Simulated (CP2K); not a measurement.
# SiH2ClO2 (SMILES [O][SiH](O)Cl) at AM1

What is the energy difference between two shapes of SiH2ClO2 at AM1? 

Program for the calculation: CP2K 2026.2.

2 further runs of the same task are left out: 1 that didn't finish, 1 set aside as unsound or not needed.

### 1 The molecule

SiH2ClO2: 6 atoms, total charge 0, spin state doublet. As SMILES, `[O][SiH](O)Cl`. The coordinates come from a GFN2-xTB relaxation. This is one conformer, not always the lowest.

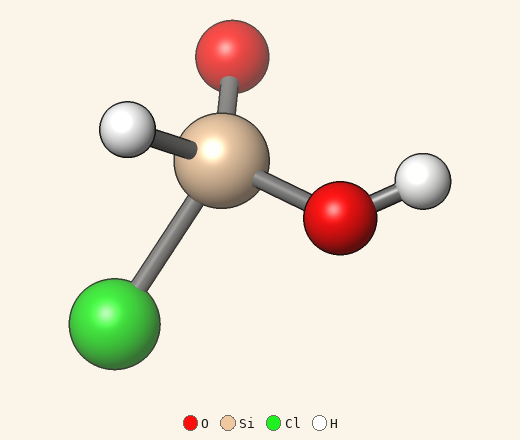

Viewed from a chosen angle; oxygen red, silicon light orange, chlorine green, hydrogen white.

### 2 Energy and gradient at AM1

Contents of gas.inp:

```
&GLOBAL
   PROJECT gas
   RUN_TYPE ENERGY_FORCE
   PRINT_LEVEL MEDIUM
&END

&FORCE_EVAL
   METHOD QS
   &DFT
      MULTIPLICITY 2
      UKS T
      &QS
         METHOD AM1
         EPS_DEFAULT 1.0E-10
         &SE
            &COULOMB
               CUTOFF [angstrom] 50
               RC_RANGE [angstrom] 0
            &END
            &EXCHANGE
               CUTOFF [angstrom] 50
               RC_RANGE [angstrom] 0
            &END
         &END
      &END
      &POISSON
         PERIODIC NONE
         POISSON_SOLVER ANALYTIC
      &END
      &SCF
         SCF_GUESS ATOMIC
         EPS_SCF 1.0E-06
         MAX_SCF 100
         ADDED_MOS 4
         &DIAGONALIZATION
            ALGORITHM STANDARD
         &END
         &MIXING
            METHOD DIRECT_P_MIXING
            ALPHA 0.4
         &END
      &END
      &PRINT
         &MOMENTS
            PERIODIC F
            REFERENCE COM
            MAX_MOMENT 1
         &END
         &MO ON
            ENERGIES T
            OCCUPATION_NUMBERS T
            NDIGITS 6
            &EACH
               QS_SCF 0
            &END
            ADD_LAST NUMERIC
         &END
         &HIRSHFELD OFF
         &END
      &END
   &END
   &SUBSYS
      &CELL
         ABC 12.7 12.5 12.8
         PERIODIC NONE
      &END
      &COORD
         O      0.752880    -1.309630    -0.986230
         Si     0.041680    -0.131050    -0.335870
         O      0.099720     0.224320     1.246090
         Cl    -1.958430     0.277310    -0.783730
         H      0.378520     1.178820    -0.978490
         H      0.685630    -0.239770     1.838240
      &END
      &TOPOLOGY
         &CENTER_COORDINATES
         &END
      &END
   &END
   &PRINT
      &FORCES ON
      &END
   &END
&END
```

Started as:

```bash
$ OMP_NUM_THREADS=1 cp2k.psmp -i gas.inp > gas.out 2>&1
```

Output:

```text
CP2K| version string:                                       CP2K version 2026.2
[...]
 GLOBAL| Method name                                                        CP2K
[...]
 GLOBAL| Run type                                                   ENERGY_FORCE
[...]
                             - Atoms:                                          6
[...]
                             - Spherical basis functions:                     18
[...]
 Number of electrons:                                                         13
[...]
     1 P_Mix/Diag. 0.40E+00    0.0     0.43562952       -37.3758449090 -3.74E+01
[...]
    33 DIIS/Diag.  0.26E-06    0.0     0.00000067       -41.3654315639 -6.44E-12
  *** SCF run converged in    33 steps ***
  Core-core repulsion energy [eV]:                           1373.63646414177333
  Core Hamiltonian energy [eV]:                             -1892.92495233705267
  Two-electron integral energy [eV]:                        -1212.64429696289494
  Electronic energy [eV]:                                   -2499.24710081850026
  Total energy [eV]:                                        -1125.61063667672670
  Atomic reference energy [eV]:                              1121.83358488808335
  Heat of formation [kcal/mol]:                               -87.10089033655967
[...]
 SE_DIPOLE| Moment [Debye]         -2.59045894       0.10257222      -0.95374722
 SE_DIPOLE| Derivative [a.u.]       0.00000000       0.00000000       0.00000000
 ENERGY| Total FORCE_EVAL ( QS ) energy [hartree]            -41.365431563876747
 FORCES| Atomic forces [hartree/bohr]
 FORCES|   Atom     x               y               z               |f|
 FORCES|      1  7.25791204E-02 -1.08945382E-01 -6.30748737E-02   1.45310924E-01
 FORCES|      2 -9.20014865E-02  9.33017682E-02 -1.40075376E-02   1.31778999E-01
 FORCES|      3  1.64199878E-02  1.09432589E-02  8.92896882E-02   9.14440776E-02
 FORCES|      4 -7.20618416E-03 -4.62262895E-03 -3.31917261E-03   9.18230338E-03
 FORCES|      5  1.40631116E-02  7.19677881E-03 -1.08890493E-02   1.91868739E-02
 FORCES|      6 -3.85454921E-03  2.12620491E-03  2.00094498E-03   4.83550181E-03
 FORCES| Sum     3.88578059E-16  2.77555756E-17  7.77156117E-16
 FORCES| Total atomic force                                       8.69330150E-16
[...]
```

Run time: 0.24 s. Hardware: 1 thread of Arm Neoverse V2, shared host.

### 3 The distorted shape

Contents of molecule.inp:

```
&FORCE_EVAL
    METHOD Quickstep
    &DFT
        CHARGE 0
        MULTIPLICITY 2
        UKS T
        &QS
            METHOD AM1
            EPS_DEFAULT 1.0E-10
            &SE
                &COULOMB
                    CUTOFF [angstrom] 50
                    RC_RANGE [angstrom] 0
                &END
                &EXCHANGE
                    CUTOFF [angstrom] 50
                    RC_RANGE [angstrom] 0
                &END
            &END
        &END
        # cluster boundary conditions
        &POISSON
            PERIODIC NONE
            POISSON_SOLVER ANALYTIC
        &END
        &SCF
            SCF_GUESS ATOMIC
            EPS_SCF 1.0E-06
            MAX_SCF 100
            ADDED_MOS 4
            &DIAGONALIZATION
                ALGORITHM STANDARD
            &END
            &MIXING
                METHOD DIRECT_P_MIXING
                ALPHA 0.4
            &END
        &END
        &PRINT
            &MOMENTS
                PERIODIC F
                REFERENCE COM
                MAX_MOMENT 1
            &END
            &MO ON
                ENERGIES T
                OCCUPATION_NUMBERS T
                NDIGITS 6
                &EACH
                    QS_SCF 0
                &END
                ADD_LAST NUMERIC
            &END
            &HIRSHFELD OFF
            &END
        &END
    &END
    &SUBSYS
        &CELL
            ABC [angstrom] 12.9 12.6 12.6
            PERIODIC NONE
        &END
        &COORD
            O      0.825736    -1.371533    -0.916853
            Si     0.035957    -0.197939    -0.149094
            O      0.034015     0.188679     1.298339
            Cl    -2.009588     0.275531    -0.829640
            H      0.323049     1.224825    -0.902722
            H      0.845240    -0.179340     1.712121
        &END
        &TOPOLOGY
            &CENTER_COORDINATES
            &END
        &END
    &END
    &PRINT
        &FORCES ON
        &END
    &END
&END

&GLOBAL
    PROJECT molecule
    RUN_TYPE ENERGY_FORCE
    PRINT_LEVEL MEDIUM
&END
```

Started as:

```bash
$ OMP_NUM_THREADS=1 cp2k.psmp -i molecule.inp -o molecule.out
```

Output:

```text
CP2K| version string:                                       CP2K version 2026.2
[...]
 GLOBAL| Method name                                                        CP2K
[...]
 GLOBAL| Run type                                                   ENERGY_FORCE
[...]
                             - Atoms:                                          6
[...]
                             - Spherical basis functions:                     18
[...]
 Number of electrons:                                                         13
[...]
     1 P_Mix/Diag. 0.40E+00    0.0     0.44639429       -37.4035363076 -3.74E+01
[...]
    36 DIIS/Diag.  0.27E-06    0.0     0.00000092       -41.3309157015 -3.20E-12
  *** SCF run converged in    36 steps ***
  Core-core repulsion energy [eV]:                           1354.78774076307286
  Core Hamiltonian energy [eV]:                             -1891.91369026776715
  Two-electron integral energy [eV]:                        -1175.09092558520615
  Electronic energy [eV]:                                   -2479.45915306037068
  Total energy [eV]:                                        -1124.67141229729737
  Atomic reference energy [eV]:                              1121.83358488808335
  Heat of formation [kcal/mol]:                               -65.44185989380426
[...]
 SE_DIPOLE| Moment [Debye]         -3.02124649      -0.31810392      -2.06752653
 SE_DIPOLE| Derivative [a.u.]       0.00000000       0.00000000       0.00000000
 ENERGY| Total FORCE_EVAL ( QS ) energy [hartree]            -41.330915701530813
 FORCES| Atomic forces [hartree/bohr]
 FORCES|   Atom     x               y               z               |f|
 FORCES|      1  1.81141233E-02 -1.84688051E-02 -1.28048869E-02   2.88649156E-02
 FORCES|      2 -5.58358335E-02 -1.33832823E-02 -2.38998684E-01   2.45798949E-01
 FORCES|      3  3.71673946E-02  3.82406156E-02  2.33601490E-01   2.39610968E-01
 FORCES|      4  1.03901153E-02 -7.74833616E-03  3.15194918E-03   1.33388903E-02
 FORCES|      5  7.23825670E-03 -1.09572400E-02 -8.04012498E-04   1.31567437E-02
 FORCES|      6 -1.70740563E-02  1.23170480E-02  1.58541444E-02   2.63550178E-02
 FORCES| Sum     3.05311332E-16 -4.99600361E-16  5.55111512E-17
 FORCES| Total atomic force                                       5.88130103E-16
[...]
```

Run time: 0.26 s. Hardware: 1 thread of Arm Neoverse V2, shared host.

### 4 Outcome

At AM1:

| quantity | value |
| --- | --- |
| first shape: total energy | -41.36543 Eh |
| first shape: dipole moment | 2.76 D |
| first shape: HOMO energy (highest over α and β) | -11.14 eV |
| first shape: LUMO energy (lowest over α and β) | -3.16 eV |
| first shape: heat of formation at this unrelaxed shape | -87.1 kcal/mol |
| first shape: largest force on an atom | 7.472 eV/Å |
| distorted shape: total energy | -41.33092 Eh |
| distorted shape: dipole moment | 3.67 D |
| distorted shape: HOMO energy (highest over α and β) | -10.65 eV |
| distorted shape: LUMO energy (lowest over α and β) | -2.78 eV |
| distorted shape: heat of formation at this unrelaxed shape | -65.4 kcal/mol |
| distorted shape: largest force on an atom | 12.639 eV/Å |
| energy change with the atoms displaced | 0.939 eV |

With the atoms displaced the energy rises by 0.94 eV (21.7 kcal/mol). The first shape isn't relaxed at this level, so the change isn't measured from a minimum. The largest force (first shape) is 7.47 eV/Å: too large for a shape near rest, so the state or the gradient is in doubt.
